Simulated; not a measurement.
# LiAl3I (element-swapped structure): how the settings move a single-point run, part 3 of 3

Aim: see which settings change the result for LiAl3I (element-swapped structure), by how much, and at what cost.

Reference level DFT PBE, plane waves, PAW, scalar-relativistic, no spin polarisation.

### 6 Variant: xc rpbe

Contents of input.yaml:

```yaml
crystal:
  lattice:
    - [5.996629, 0.0, 0.0]
    - [-2.998314, 5.193236, 0.0]
    - [0.0, 0.0, 5.659469]
  atoms:
    - { symbol: Al, position: [0.3425, 0.094, 0.9152] }
    - { symbol: Al, position: [0.2485, 0.3425, 0.4152] }
    - { symbol: Al, position: [0.906, 0.2485, 0.9152] }
    - { symbol: Al, position: [0.6575, 0.906, 0.4152] }
    - { symbol: Al, position: [0.7515, 0.6575, 0.9152] }
    - { symbol: Al, position: [0.094, 0.7515, 0.4152] }
    - { symbol: Li, position: [0.0, 0.0, 0.661] }
    - { symbol: Li, position: [0.0, 0.0, 0.161] }
    - { symbol: I, position: [0.3333, 0.6667, 0.25] }
    - { symbol: I, position: [0.6666, 0.3333, 0.75] }
  symmetry: { tolerance: 0.0003 }
kpoints:
  mp_grid: { grid: [4, 4, 3], shift: [0, 0, 0] }
magnetization:
  spin_polarized: false
scf:
  occupations: { method: fermi_dirac }
hamiltonian:
  pseudopotentials: { kind: paw }
  xc: rpbe
basis:
  ecutwfc: 420
output:
  forces: true
  stress: true
  eigenvalues: true
  write_density: true
  write_potential: true
  elf: true
  volumetric_format: npy
```

Run with:

```sh
> dft run input.yaml --threads 1 --pin off --max-ram 2560MiB --backend cpu --events-out ev --progress --plain --runs-dir out
```

Log:

```text
Warning: the atoms were moved onto the symmetric positions of the space group found under crystal.symmetry.tolerance 3.0e-4 (fractional; no operation is sought that the atoms, as they stand in a round, miss by more than twice it, and no atom is moved by as much as it), and the run uses the moved positions. Before a round's move an operation carried an atom to 5.40e-4 Å from where it should land, the largest such distance. Atom 8 (counting from 0) moved farthest, by 3.46e-4 Å; the longest move in fractions of the cell, of whichever atom, is 0.24 of the tolerance, in 1 round. To run the atoms as typed, lower crystal.symmetry.tolerance until the operations that they miss are no longer found, or set crystal.symmetry.detect: false (a key that needs symmetry detection or time reversal refuses this as the deck is read). The positions used, in the order of the run's atom list: position: [0.3425000000000001, 0.094, 0.9152]; position: [0.24850000000000008, 0.3425, 0.4152]; position: [0.906, 0.2485, 0.9152]; position: [0.6575000000000001, 0.906, 0.4152]; position: [0.7515000000000001, 0.6575, 0.9152]; position: [0.09400000000000003, 0.7515, 0.4152]; position: [5.1811311317651043e-17, 0.0, 0.661]; position: [5.1811311317651043e-17, 0.0, 0.161]; position: [0.3333333333333334, 0.6666666666666666, 0.25]; position: [0.6666666666666667, 0.3333333333333333, 0.75]; The lattice was moved too: crystal.lattice misses the space group found at crystal.symmetry.tolerance 3.0e-4 in a digit that the deck types, which is why this is a warning: making the lattice exact moves one of its numbers by a whole unit of that number's last typed decimal, or more. The operation that it misses by the most changes a squared length by the fraction 9.98e-7. The run uses the lattice that is a stretch of the typed one, with no rotation, onto the one that keeps every operation to a double's rounding (on a very oblique basis the stretch itself rounds by more); the deck's lattice vector that moved farthest moved by 1.73e-6 Å. To run the lattice as typed, set crystal.symmetry.tolerance under 9.97e-7, the least fraction by which an operation that the lattice misses changes a squared length (the same key also sets how far an atom may lie from its image, so lowering it can lose operations that the atoms keep only within it), or set crystal.symmetry.detect: false, as for the atoms. crystal.lattice made exact, in Å and degrees: [[5.996630702565504, -2.8867513457473874e-7, 0.0], [-2.998315101282752, 5.1932346698730205, 0.0], [0.0, 0.0, 5.659469]]. Pasted over the deck's crystal.lattice, beside positions in fractional coordinates, it runs the same cell (given as lengths and angles, that cell in the form's own orientation, a rigid turn of the misfit's size from the one run here, for which a checkpoint.post_process_only pass over this run's state can be refused: where this run relaxes nothing, give such a pass this deck's own crystal.lattice, as typed; behind a relaxation, as crystal.lattice, the state's own cell, identity.cell in its checkpoint.json), and a matrix so pasted ends this notice, except on a very skew basis of the lattice, where the rounding of the pasted numbers themselves can read as a misfit: the cell is then moved again, and that move is told again. The lattice as run is in this notice's lattice.as_run_ang field (Run.prep()["deck_notices"] in Python, the deck_notice line of an events file, deck_notices of dft run --dry-run=json, or deck_notices in record.json in the deck's checkpoint.write directory).
Warning: RAYON_NUM_THREADS=1 ignored (pool sized by the plan → 1); use --threads N
Engine: dft, x86_64-unknown-linux-gnu
Pseudopotentials: kind: paw
Pseudopotential: Al, paw, valence charge 3, recommended cutoff 420 eV (normal), Al.paw
Pseudopotential: Li, paw, valence charge 3, recommended cutoff 420 eV (normal), Li.paw
Pseudopotential: I, paw, valence charge 17, recommended cutoff 420 eV (normal), I.paw
Functional definition: RPBE
  parameter kappa = 0.804
  parameter beta = 0.06672455060314922
  exchange = rpbe_x(kappa = kappa, mu = beta*pi^2/3)
  correlation = pbe_c(beta = beta)
Crystal: 10 atoms, lattice volume = 176.247 Å³
Basis set: ecut = 420 eV, 3457 PW (Γ), exchange–correlation on 90×90×80 points (8 copies of the dense FFT grid, shifted against one another)
Bands: 39, of which v1, the nominal top of the filled ones, is band 29 counted from 1 (28 counted from 0)
Symmetry: 6 space group operations
Space group: P63 (ITA 173), of the structure as read, at distance tolerance 1.7e-3 Å
k-points: 8 of 48 (time reversal used)
Non-local potential: Al, projectors of the file, l = 0: 2, l = 1: 2, l = 2: 1
Non-local potential: Li, projectors of the file, l = 0: 3, l = 1: 2, l = 2: 1
Non-local potential: I, projectors of the file, l = 0: 2, l = 1: 2, l = 2: 2, l = 3: 2
PAW form: soft (Blöchl's): semilocal exchange-correlation on the pseudo side does not see the compensation charge
PAW frozen core: Al, regenerated for the run's functional, and the local potential with it (the file was generated under x = pbe(κ = 0.804, μ = 0.2195149727645171), c = pbe(β = 0.06672455060314922))
PAW frozen core: I, regenerated for the run's functional, and the local potential with it (the file was generated under x = pbe(κ = 0.804, μ = 0.2195149727645171), c = pbe(β = 0.06672455060314922))
PAW one-centre angular grid: Al, 110 points (default); XC on 64 Gauss nodes
PAW one-centre angular grid: Li, 110 points (default); XC on 64 Gauss nodes
PAW one-centre angular grid: I, 590 points (default); XC on 64 Gauss nodes
Initial density: superposition of atomic densities (neutral atoms: chi_scale 0, normalization atom), corrected by the library's trained network
Initial wavefunctions: pseudopotential atomic-orbital guess
Functional: x = rpbe, c = pbe(β = 0.06672455060314922)
SCF iter   1: F=—  HF=-18664.734304 eV  |F-HF|=—  |Δ(HF+E_count)|=         —  Δρ=5.21e-3  dr2=9.40e-2  ethr=1.77e-3  ⟨swp⟩=11.2  Hψ=1880  notcnv=0  defer=2
preconditioner: auto → Kerker (q_TF=auto, 2.267 Å⁻¹)  [metal: Δε(μ)=0.086 eV  Ē_g=7.269 eV  σ=0.100 eV  W_gap=0.21  n_scr=28 (ndim 8)  ℏωp=15.3 eV  f_vac=0.000  D(μ)=5.36/eV (n_scr^D=28)]
SCF iter   2: F=—  HF=-18664.732407 eV  |F-HF|=—  |Δ(HF+E_count)|=   1.90e-3  Δρ=3.35e-3  dr2=4.36e-2  ethr=1.62e-4  ⟨swp⟩=1.5  Hψ=397  notcnv=0  defer=2
SCF iter   3: F=—  HF=-18664.726120 eV  |F-HF|=—  |Δ(HF+E_count)|=   6.29e-3  Δρ=5.78e-4  dr2=7.38e-4  ethr=7.52e-5  ⟨swp⟩=2.0  Hψ=428  notcnv=0  defer=2
SCF iter   4: F=—  HF=-18664.726223 eV  |F-HF|=—  |Δ(HF+E_count)|=   1.03e-4  Δρ=2.73e-4  dr2=1.66e-4  ethr=1.27e-6  ⟨swp⟩=2.2  Hψ=457  notcnv=0  defer=2
SCF iter   5: F=—  HF=-18664.726226 eV  |F-HF|=—  |Δ(HF+E_count)|=   3.45e-6  Δρ=4.44e-5  dr2=5.44e-6  ethr=2.85e-7  ⟨swp⟩=2.6  Hψ=479  notcnv=0  defer=2
SCF iter   6: F=—  HF=-18664.726256 eV  |F-HF|=—  |Δ(HF+E_count)|=   2.98e-5  Δρ=1.42e-5  dr2=8.71e-7  ethr=9.38e-9  ⟨swp⟩=2.9  Hψ=642  notcnv=0  defer=3
SCF iter   7: F=—  HF=-18664.726256 eV  |F-HF|=—  |Δ(HF+E_count)|=   1.26e-7  Δρ=6.09e-6  dr2=1.12e-7  ethr=1.50e-9  ⟨swp⟩=2.9  Hψ=514  notcnv=0  defer=4
SCF iter   8: F=-18664.726256 eV  HF=-18664.726256 eV  |F-HF|=8.26e-10  |Δ(HF+E_count)|=   2.51e-8  Δρ=2.25e-6  dr2=1.63e-8  ethr=1.72e-10  ⟨swp⟩=15.1  Hψ=2296  notcnv=0
SCF 1 converged in 8 iterations: F = -18664.726256 eV  dr2 = 1.63e-8
SCF converged after 8 iterations
Free energy (F): -18664.726256 eV
Harris-Foulkes:  -18664.726256 eV  (|F-HF|=8.26e-10)
Internal energy: -18664.552871 eV  (E = F + TS)
E sigma→0 (E₀):  -18664.639564 eV
Entropy (-TS):   -0.173385 eV (-17.338 meV/atom)
Fermi energy:    9.076695 eV
--- Per-component energies (eV) ---
  E_band       = -852.307626
  E_kinetic    = 609.200199
  E_local      = -4917.061414  (includes V_loc(G=0)·N_el)
  E_nonlocal   = -170.647861
  E_hartree    = 2490.936072
  E_xc         = -532.688246
  E_vxc        = -478.163823  (∫ρ·V_xc dr)
  E_paw        = -12518.332192  (= ΣΔE_a)
  E_vpaw       = -877.502776  (= ΣTr[D̂ρ^β])
  E_aug_tail   = -0.000025  (compensation charges beyond the density's cutoff)
  E_ewald      = -3625.733327
  E_core_change = -0.226076  (= ΣΔE_core)
  E_smearing   = -0.173385  (= −TS)
  E_closure    = 0.000000  (closes the sum)
  Σ components = -18664.726256   (vs F -18664.726256, Δ=0.00e0)
--- Forces (eV/Å), atoms counted from 1 ---
  atom   1  Al    -9.50975029    -9.84614297     7.51468665
  atom   2  Al     3.77213479   -13.15875682     7.51468665
  atom   3  Al    13.28188509    -3.31261385     7.51468665
  atom   4  Al     9.50975029     9.84614297     7.51468665
  atom   5  Al    -3.77213479    13.15875682     7.51468665
  atom   6  Al   -13.28188509     3.31261385     7.51468665
  atom   7  Li     0.00000000     0.00000000    -0.13125211
  atom   8  Li     0.00000000    -0.00000000    -0.13125211
  atom   9  I      0.00000000     0.00000000   -22.41291166
  atom  10  I      0.00000000    -0.00000000   -22.41291166
  max |Σ_I F_I| component: 2.08e-4 eV/Å
--- Stress (GPa, compression-positive) ---
       76.081474      -0.000003      -0.000000
        0.000003      76.081474       0.000000
       -0.000000      -0.000000      45.118117
  P = ⅓ Tr σ = 65.7604 GPa (657.604 kbar)
--- Band table (eV; the first three rows and the last of 8) ---
  k-point 0: bands = ["-39.7794", "-39.7794", "-39.7793", "-39.7793", "-39.6423", "-39.6423", "-39.6422", "-39.6422", "-39.6087", "-39.6086", "-36.6007", "-36.5814", "-9.4107", "-9.0470", "-0.2192", "-0.2192", "0.2886", "0.2886", "0.5585", "2.0643", "2.8854", "5.1396", "5.6024", "5.6024", "7.2699", "7.6803", "7.6803", "8.4871", "8.4871", "8.5076", "8.7731", "8.7731", "10.9003", "12.4785", "12.4785", "12.8405", "12.8405", "13.7957", "14.1048"]
  k-point 1: bands = ["-39.7795", "-39.7794", "-39.7793", "-39.7792", "-39.6423", "-39.6422", "-39.6422", "-39.6421", "-39.6087", "-39.6086", "-36.5959", "-36.5862", "-9.3189", "-9.1368", "-0.1033", "-0.0324", "0.1512", "0.2359", "0.6450", "1.2266", "3.7930", "4.7789", "5.3865", "5.6070", "6.0959", "6.3298", "8.2102", "9.3920", "9.4562", "9.5103", "10.3652", "10.8310", "11.4365", "11.6061", "11.7134", "12.2959", "13.0839", "13.1625", "13.4356"]
  k-point 2: bands = ["-39.7794", "-39.7794", "-39.7793", "-39.7793", "-39.6423", "-39.6423", "-39.6422", "-39.6421", "-39.6087", "-39.6086", "-36.6007", "-36.5814", "-9.3600", "-9.0884", "-0.4942", "-0.4404", "0.1615", "0.4802", "0.7464", "1.9002", "3.5807", "5.0938", "5.3504", "5.9931", "6.9544", "7.3760", "7.5390", "8.3692", "8.7120", "9.2602", "10.0470", "10.5221", "10.5718", "11.0650", "11.1049", "11.6637", "11.8074", "13.4153", "13.8072"]
  k-point 7: bands = ["-39.7794", "-39.7793", "-39.7793", "-39.7793", "-39.6423", "-39.6422", "-39.6422", "-39.6422", "-39.6087", "-39.6087", "-36.5959", "-36.5862", "-9.2433", "-9.1822", "-0.6028", "-0.4546", "-0.2463", "0.1459", "1.3244", "1.6056", "4.2459", "4.6478", "5.7670", "6.1462", "7.4455", "7.6394", "8.2175", "8.4757", "8.8944", "9.1280", "9.7831", "10.2335", "10.9628", "11.3088", "11.6898", "11.8301", "12.1023", "12.7491", "12.9977"]
```

Run time: 4.8 s. Hardware: 1 thread of Intel Xeon Platinum 8488C (Sapphire Rapids), shared host; peak memory 0.5 GiB.

Total energies don't compare across a change of functional; the pressure goes from 63.8 to 65.8 GPa and the largest force goes from 22.12 to 22.41 eV/Å. At this fixed cell a higher pressure means that this functional prefers a larger volume than the reference.

### 7 All runs together

This closing draws on all 3 parts.

| run | ending | energy change | pressure (GPa) | gap (eV) | force (eV/Å) | cycles | time |
| --- | --- | --- | --- | --- | --- | --- | --- |
| reference | converged | 0 | 63.8 | 0.00 | 22.12 | 8 | 4 s |
| 1: occupations.method gaussian, occupations.width 0.1 | converged | +0.6 meV/atom (σ→0) | 63.8 | 0.00 | 22.12 | 8 | 5 s |
| 2: occupations.method cold, occupations.width 0.2, chi_scale 0.0, xc pbesol | converged | not comparable | 61.3 | 0.00 | 21.83 | 9 | 4.6 s |
| 3: xc revpbe | converged | not comparable | 65.3 | 0.00 | 22.34 | 8 | 4.2 s |
| 4: xc rpbe | converged | not comparable | 65.8 | 0.00 | 22.41 | 8 | 4.8 s |

Times don't compare one to one where runs were asked for different outputs or read a saved state (see the inputs); cycles may leave out searches for a lower state.

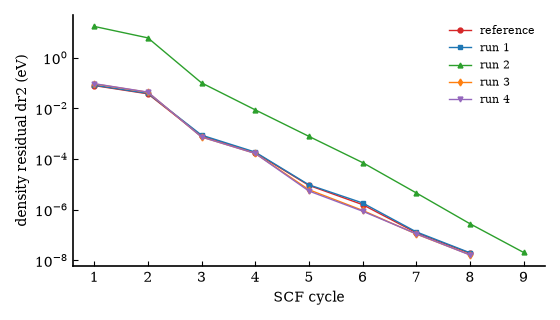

Residual by cycle in the longest SCF loop of each run; runs are numbered as in the table.

**Reading.** «occupations.method gaussian, occupations.width 0.1» moves the energy by +0.6 meV/atom. The structure is not at rest: the sound run finds 64 GPa, so these are no properties of the relaxed crystal. 

The reference has limits of its own: its mesh is coarse for a cell with so small a gap or none; the structure is made up and not relaxed.
